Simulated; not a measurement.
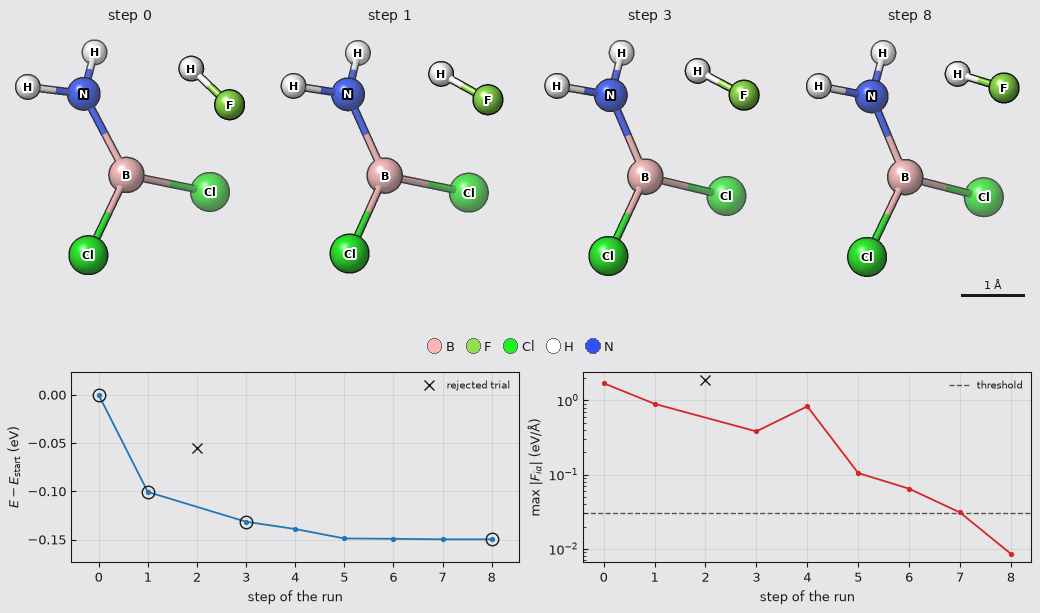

Frames of a relaxation of BNH$_{3}$Cl$_{2}$F, marked on the history of the run. The picture is a ball-and-stick view, seen at a tilt.

The run was meant to prepare an end point of a later path (reaction) calculation, from a guessed geometry; whether the relaxed structure still is that end point isn't judged here.

These are results of UKS B3LYP-D4/6-31G* in the program, not measurements. Set-up: collinear spin; force threshold 0.03 eV/Å; at most 50 steps.

> What happens along the run?

The F atom moves most after the best rigid fit: 0.29 Å. Largest moves by element: F 0.29 Å, H 0.26 Å, Cl 0.19 Å, N 0.15 Å, B 0.07 Å. Among the contacts that change: B–N 1.475 → 1.411 Å, F–H 0.919 → 0.944 Å. After 7 accepted moves (8 points after the start) the energy has fallen by 0.150 eV. The largest force component goes from 1.7 to 0.0086 eV/Å. The line search rejected the trial step at point 2 of the run, counted from 0. From step 0 to 1: an H atom moves most (0.19 Å), energy −0.101 eV. From step 1 to 3: the F atom moves most (0.10 Å), energy −0.031 eV. From step 3 to 8: the F atom moves most (0.14 Å), energy −0.018 eV.

```json
{"step": "0", "E − E(0), eV": "0.0000", "largest force component, eV/Å": "1.7078", "note": ""}
{"step": "1", "E − E(0), eV": "-0.1006", "largest force component, eV/Å": "0.9003", "note": ""}
{"step": "2", "E − E(0), eV": "-0.0552", "largest force component, eV/Å": "1.8618", "note": "rejected"}
{"step": "3", "E − E(0), eV": "-0.1314", "largest force component, eV/Å": "0.3831", "note": ""}
{"step": "4", "E − E(0), eV": "-0.1390", "largest force component, eV/Å": "0.8326", "note": ""}
{"step": "5", "E − E(0), eV": "-0.1488", "largest force component, eV/Å": "0.1052", "note": ""}
{"step": "6", "E − E(0), eV": "-0.1491", "largest force component, eV/Å": "0.0647", "note": ""}
{"step": "7", "E − E(0), eV": "-0.1497", "largest force component, eV/Å": "0.0310", "note": ""}
{"step": "8", "E − E(0), eV": "-0.1497", "largest force component, eV/Å": "0.0086", "note": ""}
```

Limits of the set-up: the start holds two separate molecules, 2.3 Å apart at their closest, whose relative position is a soft coordinate.

Run time: a run of the B3LYP-D4/6-31G* relaxation behind this (8 atoms in its input) took 28 s on 2 threads of Arm Neoverse V2, with a peak memory of 0.26 GiB. Launch command: `dft run input.yaml --threads 2 --pin off --max-ram 3072MiB --backend cpu --events-out ev --progress --plain --runs-dir out`. The host was shared, and the program was a development build.
